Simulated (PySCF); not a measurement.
## Electronic structure of C6H8FOSi (doublet) in real space

```
atom    x (Å)    y (Å)    z (Å)
   C   3.3592  -0.2331  -0.2903
   C   2.1831  -0.1933  -0.5118
   C   0.7607  -0.1510  -0.7418
   C   0.1978   1.2309  -0.3741
   O  -1.1863   1.3364  -0.6388
   C  -2.0226   0.7885   0.3413
   C  -1.7292  -0.6308   0.6627
   F  -2.6707  -1.2131   1.4391
  Si  -0.1538  -1.5198   0.2473
   H   4.3927  -0.2692  -0.1155
   H   0.5853  -0.3002  -1.8122
   H   0.4055   1.4566   0.6811
   H   0.6668   2.0047  -0.9903
   H  -3.0450   0.8915  -0.0465
   H  -1.9717   1.3937   1.2717
   H   0.5986  -1.8764   1.4573
   H  -0.3774  -2.7035  -0.5890
```

Geometry: GFN2-xTB.

These are results of PySCF, UKS B3LYP, pcH-1 on C F H O Si, non-relativistic, mean-field spin-orbit, GIAO, not measurements.

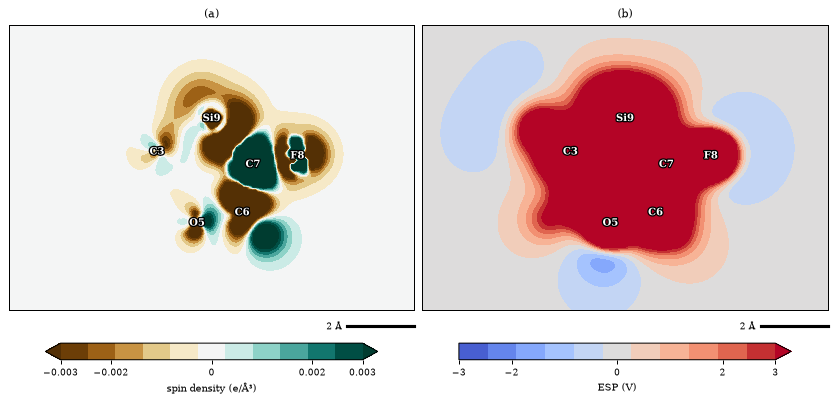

Figure 1. (a) spin density (α minus β); (b) molecular electrostatic potential on the plane of atoms F8, C7 and Si9.

> What do the fields say about this system?

Atoms in the plane: C, O, F and Si. The unpaired spin (1 electron) lies mostly on C7 (about 0.6), F8 (about 0.1) and Si9 (about 0.1), in electrons by Hirshfeld's partition. In this plane, outside the dense part of the molecule, the potential is most negative (−1.6 V) near O5.

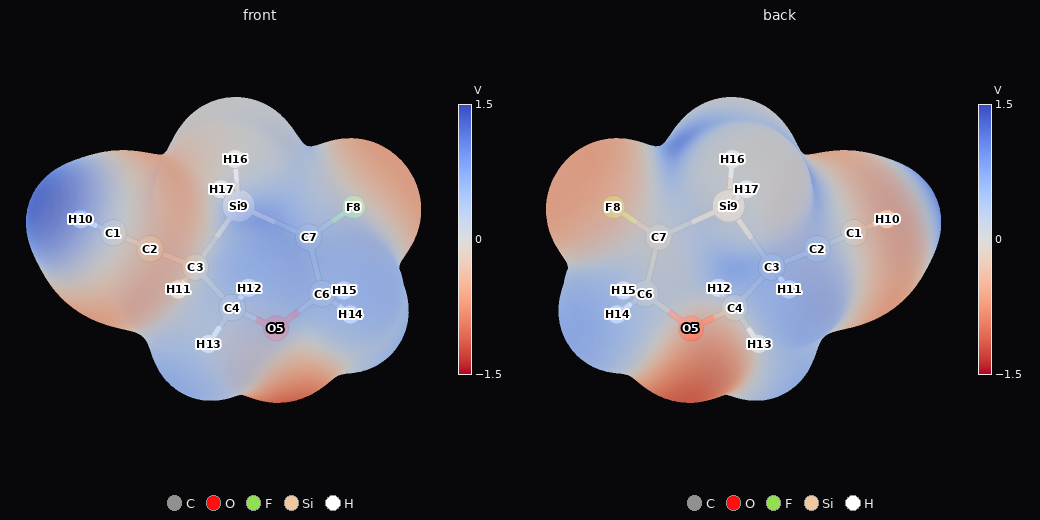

Figure 2. The molecular electrostatic potential painted on the density surface at 0.001 e/bohr³, seen from the front and from behind; red is negative and blue positive.

> Which sites attract a positive test charge, and which a negative one?

A positive charge is drawn to the negative regions and a negative charge to the positive ones. The most negative region (about −1.1 V) lies over O5, the most positive (about +1.2 V) over H10. O5 is a likely acceptor of a hydrogen bond.

Cost: the PySCF run behind this (17 atoms in its input) took 2.3 min (wall time) on one thread of Arm Neoverse V1, with a peak memory of 1.1 GiB. The host was shared with other jobs, which can slow a run.
